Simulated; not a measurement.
Run report: GeH5O2F, molecular dynamics (part 1 of 4)

The run: molecular dynamics of GeH5O2F. Method and program: RKS PBE/def2-SVP.

It belongs to a series of runs on one base structure; here: dynamics from the highest image of the converged band. Figures and captions count atoms from 1; the log counts them from 0 in places.

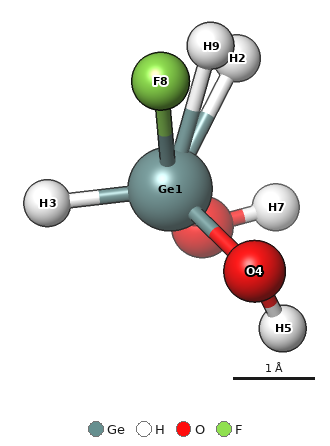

*The input geometry (ball-and-stick view, seen at an oblique angle; atoms are numbered from 1 in the order of the input). Sticks mark near contacts.*

Bond lengths as drawn: F–Ge 2.02 Å, Ge–H 1.54 to 1.92 Å, Ge–O 1.79 to 1.81 Å and H–O 0.98 Å.

**Key numbers**

```json
{"quantity": "outcome", "value": "finished"}
{"quantity": "mean temperature over the second half", "value": "979 K"}
{"quantity": "trajectory", "value": "200 steps, 100 fs"}
{"quantity": "ensemble", "value": "nve"}
{"quantity": "temperature in the input", "value": "100.0 K"}
{"quantity": "time step", "value": "0.5 fs"}
{"quantity": "potential energy (last step)", "value": "−63383.0032 eV"}
{"quantity": "mean-field energy (last step)", "value": "−63383.0032 eV"}
{"quantity": "largest force (length of the vector) (last step)", "value": "1.810 eV/Å"}
{"quantity": "hardware", "value": "2 threads of Arm Neoverse V2, 24 GiB of memory available, shared host"}
{"quantity": "wall time", "value": "3.9 min (CPU time 7.5 min)"}
{"quantity": "peak memory", "value": "0.14 GiB"}
```

So short a trajectory is not equilibrated.

**The input**
```yaml
crystal:
  periodic: [false, false, false]
  atoms:
    - { symbol: Ge, position_ang: [0.093694, 0.241499, -0.084598] }
    - { symbol: H, position_ang: [0.039976, -0.153589, 1.73319] }
    - { symbol: H, position_ang: [1.361602, 0.07481, -0.934875] }
    - { symbol: O, position_ang: [-1.168401, 1.43045, -0.509843] }
    - { symbol: H, position_ang: [-1.867539, 0.94505, -0.991725] }
    - { symbol: O, position_ang: [-0.685416, -1.373033, -0.343521] }
    - { symbol: H, position_ang: [-1.414287, -1.537397, 0.284204] }
    - { symbol: F, position_ang: [0.984989, 1.634418, 1.070691] }
    - { symbol: H, position_ang: [0.510682, 0.694494, 1.734377] }
basis:
  gaussian: { orbitals: def2-SVP }
hamiltonian:
  xc: pbe
md:
  timestep: 0.5
  n_steps: 200
  ensemble: nve
  temperature: 100.0
  initial_velocities: maxwell_boltzmann
  seed: 7415
```

Launched with:
```bash
dft run input.yaml --threads 2 --pin off --max-ram 3072MiB --backend cpu --events-out ev --progress --plain --runs-dir out
```

**What the program printed**
```
Engine: dft, aarch64-unknown-linux-gnu
Functional definition: PBE
  parameter kappa = 0.804
  parameter beta = 0.06672455060314922
  exchange = pbe_x(kappa = kappa, mu = beta*pi^2/3)
  correlation = pbe_c(beta = beta)
1075 factors; their error is unknown
mean field evaluation 1: about -63371.0554 eV, gradient 8.2e1 eV
mean field evaluation 2: about -63302.8464 eV, gradient 1.9e2 eV
mean field evaluation 4: about -63381.6208 eV, gradient 1.9e1 eV
mean field evaluation 8: about -63382.3111 eV, gradient 1.7e-1 eV
mean field evaluation 16: about -63382.2594 eV, gradient 1.9e-4 eV
mean field -63382.25944024 eV, -2329.2550723903 hartree, gradient 4.0e-5 eV, S^2 0.000000; 0 other end points of the search recorded, 0 dependent functions left out
the calculation of the forces begins
reference -63382.25947096 eV, -2329.2550735195 hartree; 31, 31 occupied and 68, 68 virtual orbitals, 1075 factors
md step     0: t =     0.00 fs  T =   100.0 K  F+E_penalty+E_count = -63382.25944024 eV  E_kin = 0.090482 eV  conserved = -63382.16895824 eV  (27 SCF iters)
these checks for a lower state are left out or cut short: starts, cluster_reference, orbital_swaps, neighbouring_geometries, increment
1075 factors; their error is unknown
mean field -63382.25885172 eV, -2329.2550507627 hartree, gradient 5.0e-6 eV, S^2 0.000000; 0 other end points of the search recorded, 0 dependent functions left out
the calculation of the forces begins
reference -63382.25888249 eV, -2329.2550518934 hartree; 31, 31 occupied and 68, 68 virtual orbitals, 1075 factors
md step     1: t =     0.50 fs  T =    99.4 K  F+E_penalty+E_count = -63382.25885172 eV  E_kin = 0.089903 eV  conserved = -63382.16894905 eV  (31 SCF iters)
[... from here on the SCF iterations and repeated set-up lines of each step are left out, up to the last step ...]
md step     2: t =     1.00 fs  T =    97.7 K  F+E_penalty+E_count = -63382.25728037 eV  E_kin = 0.088358 eV  conserved = -63382.16892220 eV  (31 SCF iters)
md step     3: t =     1.50 fs  T =    95.3 K  F+E_penalty+E_count = -63382.25515923 eV  E_kin = 0.086272 eV  conserved = -63382.16888754 eV  (31 SCF iters)
md step     4: t =     2.00 fs  T =    93.0 K  F+E_penalty+E_count = -63382.25303900 eV  E_kin = 0.084181 eV  conserved = -63382.16885761 eV  (31 SCF iters)
md step     5: t =     2.50 fs  T =    91.2 K  F+E_penalty+E_count = -63382.25139566 eV  E_kin = 0.082554 eV  conserved = -63382.16884142 eV  (31 SCF iters)
md step     6: t =     3.00 fs  T =    90.2 K  F+E_penalty+E_count = -63382.25048918 eV  E_kin = 0.081647 eV  conserved = -63382.16884179 eV  (31 SCF iters)
md step     7: t =     3.50 fs  T =    90.0 K  F+E_penalty+E_count = -63382.25031860 eV  E_kin = 0.081464 eV  conserved = -63382.16885468 eV  (31 SCF iters)
md step     8: t =     4.00 fs  T =    90.4 K  F+E_penalty+E_count = -63382.25068604 eV  E_kin = 0.081815 eV  conserved = -63382.16887089 eV  (31 SCF iters)
md step     9: t =     4.50 fs  T =    91.1 K  F+E_penalty+E_count = -63382.25134424 eV  E_kin = 0.082465 eV  conserved = -63382.16887930 eV  (31 SCF iters)
md step    10: t =     5.00 fs  T =    92.1 K  F+E_penalty+E_count = -63382.25217004 eV  E_kin = 0.083298 eV  conserved = -63382.16887235 eV  (31 SCF iters)
md step    11: t =     5.50 fs  T =    93.3 K  F+E_penalty+E_count = -63382.25328295 eV  E_kin = 0.084432 eV  conserved = -63382.16885045 eV  (31 SCF iters)
md step    12: t =     6.00 fs  T =    95.3 K  F+E_penalty+E_count = -63382.25503842 eV  E_kin = 0.086216 eV  conserved = -63382.16882253 eV  (31 SCF iters)
md step    13: t =     6.50 fs  T =    98.4 K  F+E_penalty+E_count = -63382.25788232 eV  E_kin = 0.089077 eV  conserved = -63382.16880553 eV  (31 SCF iters)
md step    14: t =     7.00 fs  T =   103.1 K  F+E_penalty+E_count = -63382.26211324 eV  E_kin = 0.093301 eV  conserved = -63382.16881193 eV  (31 SCF iters)
md step    15: t =     7.50 fs  T =   109.2 K  F+E_penalty+E_count = -63382.26768729 eV  E_kin = 0.098842 eV  conserved = -63382.16884567 eV  (31 SCF iters)
md step    16: t =     8.00 fs  T =   116.3 K  F+E_penalty+E_count = -63382.27416346 eV  E_kin = 0.105264 eV  conserved = -63382.16889922 eV  (31 SCF iters)
md step    17: t =     8.50 fs  T =   123.6 K  F+E_penalty+E_count = -63382.28082396 eV  E_kin = 0.111866 eV  conserved = -63382.16895818 eV  (28 SCF iters)
md step    18: t =     9.00 fs  T =   130.3 K  F+E_penalty+E_count = -63382.28690195 eV  E_kin = 0.117894 eV  conserved = -63382.16900806 eV  (31 SCF iters)
md step    19: t =     9.50 fs  T =   135.7 K  F+E_penalty+E_count = -63382.29181181 eV  E_kin = 0.122773 eV  conserved = -63382.16903850 eV  (31 SCF iters)
md step    20: t =    10.00 fs  T =   139.6 K  F+E_penalty+E_count = -63382.29531350 eV  E_kin = 0.126270 eV  conserved = -63382.16904360 eV  (31 SCF iters)
md step    21: t =    10.50 fs  T =   142.1 K  F+E_penalty+E_count = -63382.29760513 eV  E_kin = 0.128587 eV  conserved = -63382.16901766 eV  (30 SCF iters)
md step    22: t =    11.00 fs  T =   144.1 K  F+E_penalty+E_count = -63382.29937945 eV  E_kin = 0.130421 eV  conserved = -63382.16895801 eV  (31 SCF iters)
md step    23: t =    11.50 fs  T =   146.9 K  F+E_penalty+E_count = -63382.30182910 eV  E_kin = 0.132959 eV  conserved = -63382.16886962 eV  (31 SCF iters)
md step    24: t =    12.00 fs  T =   152.2 K  F+E_penalty+E_count = -63382.30652394 eV  E_kin = 0.137751 eV  conserved = -63382.16877343 eV  (31 SCF iters)
md step    25: t =    12.50 fs  T =   161.7 K  F+E_penalty+E_count = -63382.31505433 eV  E_kin = 0.146346 eV  conserved = -63382.16870799 eV  (31 SCF iters)
md step    26: t =    13.00 fs  T =   176.5 K  F+E_penalty+E_count = -63382.32844651 eV  E_kin = 0.159734 eV  conserved = -63382.16871291 eV  (31 SCF iters)
md step    27: t =    13.50 fs  T =   196.5 K  F+E_penalty+E_count = -63382.34659011 eV  E_kin = 0.177787 eV  conserved = -63382.16880351 eV  (31 SCF iters)
md step    28: t =    14.00 fs  T =   220.0 K  F+E_penalty+E_count = -63382.36804841 eV  E_kin = 0.199094 eV  conserved = -63382.16895398 eV  (31 SCF iters)
md step    29: t =    14.50 fs  T =   244.6 K  F+E_penalty+E_count = -63382.39046970 eV  E_kin = 0.221360 eV  conserved = -63382.16910932 eV  (31 SCF iters)
md step    30: t =    15.00 fs  T =   267.7 K  F+E_penalty+E_count = -63382.41142108 eV  E_kin = 0.242205 eV  conserved = -63382.16921653 eV  (31 SCF iters)
md step    31: t =    15.50 fs  T =   287.3 K  F+E_penalty+E_count = -63382.42919258 eV  E_kin = 0.259942 eV  conserved = -63382.16925055 eV  (31 SCF iters)
md step    32: t =    16.00 fs  T =   302.8 K  F+E_penalty+E_count = -63382.44319970 eV  E_kin = 0.273984 eV  conserved = -63382.16921580 eV  (31 SCF iters)
md step    33: t =    16.50 fs  T =   314.8 K  F+E_penalty+E_count = -63382.45393741 eV  E_kin = 0.284804 eV  conserved = -63382.16913296 eV  (31 SCF iters)
md step    34: t =    17.00 fs  T =   324.5 K  F+E_penalty+E_count = -63382.46267692 eV  E_kin = 0.293652 eV  conserved = -63382.16902455 eV  (31 SCF iters)
md step    35: t =    17.50 fs  T =   334.0 K  F+E_penalty+E_count = -63382.47111570 eV  E_kin = 0.302206 eV  conserved = -63382.16890977 eV  (31 SCF iters)
md step    36: t =    18.00 fs  T =   345.1 K  F+E_penalty+E_count = -63382.48106361 eV  E_kin = 0.312257 eV  conserved = -63382.16880683 eV  (28 SCF iters)
md step    37: t =    18.50 fs  T =   359.6 K  F+E_penalty+E_count = -63382.49413686 eV  E_kin = 0.325399 eV  conserved = -63382.16873778 eV  (30 SCF iters)
md step    38: t =    19.00 fs  T =   378.7 K  F+E_penalty+E_count = -63382.51140817 eV  E_kin = 0.342681 eV  conserved = -63382.16872749 eV  (31 SCF iters)
md step    39: t =    19.50 fs  T =   402.5 K  F+E_penalty+E_count = -63382.53302317 eV  E_kin = 0.364225 eV  conserved = -63382.16879816 eV  (31 SCF iters)
md step    40: t =    20.00 fs  T =   429.8 K  F+E_penalty+E_count = -63382.55787458 eV  E_kin = 0.388916 eV  conserved = -63382.16895897 eV  (30 SCF iters)
md step    41: t =    20.50 fs  T =   457.9 K  F+E_penalty+E_count = -63382.58350749 eV  E_kin = 0.414317 eV  conserved = -63382.16919005 eV  (30 SCF iters)
md step    42: t =    21.00 fs  T =   483.0 K  F+E_penalty+E_count = -63382.60649557 eV  E_kin = 0.437068 eV  conserved = -63382.16942757 eV  (30 SCF iters)
md step    43: t =    21.50 fs  T =   501.7 K  F+E_penalty+E_count = -63382.62349305 eV  E_kin = 0.453932 eV  conserved = -63382.16956091 eV  (30 SCF iters)
md step    44: t =    22.00 fs  T =   512.2 K  F+E_penalty+E_count = -63382.63291465 eV  E_kin = 0.463439 eV  conserved = -63382.16947603 eV  (30 SCF iters)
md step    45: t =    22.50 fs  T =   516.6 K  F+E_penalty+E_count = -63382.63656112 eV  E_kin = 0.467415 eV  conserved = -63382.16914571 eV  (30 SCF iters)
md step    46: t =    23.00 fs  T =   520.7 K  F+E_penalty+E_count = -63382.63984455 eV  E_kin = 0.471131 eV  conserved = -63382.16871324 eV  (30 SCF iters)
md step    47: t =    23.50 fs  T =   531.6 K  F+E_penalty+E_count = -63382.64949310 eV  E_kin = 0.481043 eV  conserved = -63382.16844992 eV  (30 SCF iters)
md step    48: t =    24.00 fs  T =   553.7 K  F+E_penalty+E_count = -63382.66950866 eV  E_kin = 0.500959 eV  conserved = -63382.16855006 eV  (30 SCF iters)
md step    49: t =    24.50 fs  T =   585.1 K  F+E_penalty+E_count = -63382.69835446 eV  E_kin = 0.529404 eV  conserved = -63382.16895076 eV  (30 SCF iters)
md step    50: t =    25.00 fs  T =   619.4 K  F+E_penalty+E_count = -63382.72987943 eV  E_kin = 0.560487 eV  conserved = -63382.16939231 eV  (30 SCF iters)
md step    51: t =    25.50 fs  T =   649.3 K  F+E_penalty+E_count = -63382.75715658 eV  E_kin = 0.587519 eV  conserved = -63382.16963806 eV  (30 SCF iters)
md step    52: t =    26.00 fs  T =   670.3 K  F+E_penalty+E_count = -63382.77610814 eV  E_kin = 0.606493 eV  conserved = -63382.16961496 eV  (30 SCF iters)
md step    53: t =    26.50 fs  T =   682.3 K  F+E_penalty+E_count = -63382.78678763 eV  E_kin = 0.617397 eV  conserved = -63382.16939048 eV  (30 SCF iters)
md step    54: t =    27.00 fs  T =   689.0 K  F+E_penalty+E_count = -63382.79248576 eV  E_kin = 0.623402 eV  conserved = -63382.16908404 eV  (30 SCF iters)
md step    55: t =    27.50 fs  T =   695.3 K  F+E_penalty+E_count = -63382.79790706 eV  E_kin = 0.629102 eV  conserved = -63382.16880531 eV  (28 SCF iters)
md step    56: t =    28.00 fs  T =   706.0 K  F+E_penalty+E_count = -63382.80740193 eV  E_kin = 0.638765 eV  conserved = -63382.16863687 eV  (29 SCF iters)
md step    57: t =    28.50 fs  T =   723.9 K  F+E_penalty+E_count = -63382.82362899 eV  E_kin = 0.655001 eV  conserved = -63382.16862771 eV  (29 SCF iters)
md step    58: t =    29.00 fs  T =   749.2 K  F+E_penalty+E_count = -63382.84673199 eV  E_kin = 0.677935 eV  conserved = -63382.16879694 eV  (29 SCF iters)
md step    59: t =    29.50 fs  T =   779.1 K  F+E_penalty+E_count = -63382.87406594 eV  E_kin = 0.704947 eV  conserved = -63382.16911919 eV  (29 SCF iters)
md step    60: t =    30.00 fs  T =   808.1 K  F+E_penalty+E_count = -63382.90067838 eV  E_kin = 0.731174 eV  conserved = -63382.16950456 eV  (29 SCF iters)
md step    61: t =    30.50 fs  T =   830.0 K  F+E_penalty+E_count = -63382.92082872 eV  E_kin = 0.751042 eV  conserved = -63382.16978706 eV  (29 SCF iters)
md step    62: t =    31.00 fs  T =   840.9 K  F+E_penalty+E_count = -63382.93060224 eV  E_kin = 0.760830 eV  conserved = -63382.16977198 eV  (29 SCF iters)
md step    63: t =    31.50 fs  T =   841.5 K  F+E_penalty+E_count = -63382.93078933 eV  E_kin = 0.761419 eV  conserved = -63382.16937064 eV  (29 SCF iters)
md step    64: t =    32.00 fs  T =   839.1 K  F+E_penalty+E_count = -63382.92795553 eV  E_kin = 0.759195 eV  conserved = -63382.16876049 eV  (29 SCF iters)
md step    65: t =    32.50 fs  T =   843.5 K  F+E_penalty+E_count = -63382.93153177 eV  E_kin = 0.763178 eV  conserved = -63382.16835393 eV  (28 SCF iters)
md step    66: t =    33.00 fs  T =   861.2 K  F+E_penalty+E_count = -63382.94765733 eV  E_kin = 0.779189 eV  conserved = -63382.16846845 eV  (29 SCF iters)
md step    67: t =    33.50 fs  T =   890.3 K  F+E_penalty+E_count = -63382.97458031 eV  E_kin = 0.805570 eV  conserved = -63382.16901063 eV  (28 SCF iters)
md step    68: t =    34.00 fs  T =   922.2 K  F+E_penalty+E_count = -63383.00400755 eV  E_kin = 0.834429 eV  conserved = -63382.16957894 eV  (28 SCF iters)
md step    69: t =    34.50 fs  T =   947.3 K  F+E_penalty+E_count = -63383.02699543 eV  E_kin = 0.857155 eV  conserved = -63382.16984079 eV  (28 SCF iters)
md step    70: t =    35.00 fs  T =   960.8 K  F+E_penalty+E_count = -63383.03906227 eV  E_kin = 0.869326 eV  conserved = -63382.16973635 eV  (29 SCF iters)
md step    71: t =    35.50 fs  T =   963.7 K  F+E_penalty+E_count = -63383.04137997 eV  E_kin = 0.871978 eV  conserved = -63382.16940227 eV  (29 SCF iters)
md step    72: t =    36.00 fs  T =   961.4 K  F+E_penalty+E_count = -63383.03887915 eV  E_kin = 0.869860 eV  conserved = -63382.16901886 eV  (28 SCF iters)
md step    73: t =    36.50 fs  T =   960.1 K  F+E_penalty+E_count = -63383.03747912 eV  E_kin = 0.868756 eV  conserved = -63382.16872285 eV  (28 SCF iters)
md step    74: t =    37.00 fs  T =   965.1 K  F+E_penalty+E_count = -63383.04184345 eV  E_kin = 0.873248 eV  conserved = -63382.16859532 eV  (28 SCF iters)
md step    75: t =    37.50 fs  T =   978.5 K  F+E_penalty+E_count = -63383.05400277 eV  E_kin = 0.885332 eV  conserved = -63382.16867063 eV  (28 SCF iters)
md step    76: t =    38.00 fs  T =   998.9 K  F+E_penalty+E_count = -63383.07277201 eV  E_kin = 0.903833 eV  conserved = -63382.16893947 eV  (29 SCF iters)
md step    77: t =    38.50 fs  T =  1021.9 K  F+E_penalty+E_count = -63383.09394609 eV  E_kin = 0.924612 eV  conserved = -63382.16933432 eV  (28 SCF iters)
md step    78: t =    39.00 fs  T =  1040.8 K  F+E_penalty+E_count = -63383.11147150 eV  E_kin = 0.941760 eV  conserved = -63382.16971118 eV  (29 SCF iters)
md step    79: t =    39.50 fs  T =  1049.9 K  F+E_penalty+E_count = -63383.11979727 eV  E_kin = 0.949934 eV  conserved = -63382.16986327 eV  (29 SCF iters)
md step    80: t =    40.00 fs  T =  1047.1 K  F+E_penalty+E_count = -63383.11704441 eV  E_kin = 0.947422 eV  conserved = -63382.16962277 eV  (29 SCF iters)
md step    81: t =    40.50 fs  T =  1037.0 K  F+E_penalty+E_count = -63383.10735532 eV  E_kin = 0.938316 eV  conserved = -63382.16903964 eV  (28 SCF iters)
md step    82: t =    41.00 fs  T =  1029.3 K  F+E_penalty+E_count = -63383.09983617 eV  E_kin = 0.931366 eV  conserved = -63382.16846987 eV  (28 SCF iters)
md step    83: t =    41.50 fs  T =  1033.1 K  F+E_penalty+E_count = -63383.10311329 eV  E_kin = 0.934768 eV  conserved = -63382.16834549 eV  (28 SCF iters)
md step    84: t =    42.00 fs  T =  1050.2 K  F+E_penalty+E_count = -63383.11902010 eV  E_kin = 0.950257 eV  conserved = -63382.16876300 eV  (28 SCF iters)
md step    85: t =    42.50 fs  T =  1074.0 K  F+E_penalty+E_count = -63383.14120628 eV  E_kin = 0.971819 eV  conserved = -63382.16938707 eV  (28 SCF iters)
md step    86: t =    43.00 fs  T =  1094.4 K  F+E_penalty+E_count = -63383.16000087 eV  E_kin = 0.990205 eV  conserved = -63382.16979611 eV  (27 SCF iters)
md step    87: t =    43.50 fs  T =  1104.0 K  F+E_penalty+E_count = -63383.16873370 eV  E_kin = 0.998918 eV  conserved = -63382.16981609 eV  (29 SCF iters)
md step    88: t =    44.00 fs  T =  1102.0 K  F+E_penalty+E_count = -63383.16662431 eV  E_kin = 0.997089 eV  conserved = -63382.16953529 eV  (27 SCF iters)
md step    89: t =    44.50 fs  T =  1092.6 K  F+E_penalty+E_count = -63383.15770381 eV  E_kin = 0.988562 eV  conserved = -63382.16914186 eV  (26 SCF iters)
md step    90: t =    45.00 fs  T =  1082.2 K  F+E_penalty+E_count = -63383.14799529 eV  E_kin = 0.979196 eV  conserved = -63382.16879923 eV  (26 SCF iters)
md step    91: t =    45.50 fs  T =  1076.8 K  F+E_penalty+E_count = -63383.14288881 eV  E_kin = 0.974278 eV  conserved = -63382.16861051 eV  (26 SCF iters)
md step    92: t =    46.00 fs  T =  1079.5 K  F+E_penalty+E_count = -63383.14540038 eV  E_kin = 0.976774 eV  conserved = -63382.16862623 eV  (26 SCF iters)
md step    93: t =    46.50 fs  T =  1090.2 K  F+E_penalty+E_count = -63383.15530290 eV  E_kin = 0.986451 eV  conserved = -63382.16885214 eV  (26 SCF iters)
md step    94: t =    47.00 fs  T =  1105.0 K  F+E_penalty+E_count = -63383.16906551 eV  E_kin = 0.999829 eV  conserved = -63382.16923614 eV  (27 SCF iters)
md step    95: t =    47.50 fs  T =  1117.5 K  F+E_penalty+E_count = -63383.18077625 eV  E_kin = 1.011130 eV  conserved = -63382.16964664 eV  (27 SCF iters)
md step    96: t =    48.00 fs  T =  1121.2 K  F+E_penalty+E_count = -63383.18431870 eV  E_kin = 1.014445 eV  conserved = -63382.16987409 eV  (28 SCF iters)
md step    97: t =    48.50 fs  T =  1112.8 K  F+E_penalty+E_count = -63383.17663345 eV  E_kin = 1.006917 eV  conserved = -63382.16971597 eV  (26 SCF iters)
md step    98: t =    49.00 fs  T =  1095.8 K  F+E_penalty+E_count = -63383.16063204 eV  E_kin = 0.991470 eV  conserved = -63382.16916235 eV  (26 SCF iters)
md step    99: t =    49.50 fs  T =  1079.2 K  F+E_penalty+E_count = -63383.14502569 eV  E_kin = 0.976491 eV  conserved = -63382.16853451 eV  (26 SCF iters)
md step   100: t =    50.00 fs  T =  1073.2 K  F+E_penalty+E_count = -63383.13934054 eV  E_kin = 0.971032 eV  conserved = -63382.16830864 eV  (26 SCF iters)
md step   101: t =    50.50 fs  T =  1081.2 K  F+E_penalty+E_count = -63383.14693661 eV  E_kin = 0.978267 eV  conserved = -63382.16866939 eV  (27 SCF iters)
md step   102: t =    51.00 fs  T =  1097.5 K  F+E_penalty+E_count = -63383.16234942 eV  E_kin = 0.993033 eV  conserved = -63382.16931616 eV  (26 SCF iters)
```
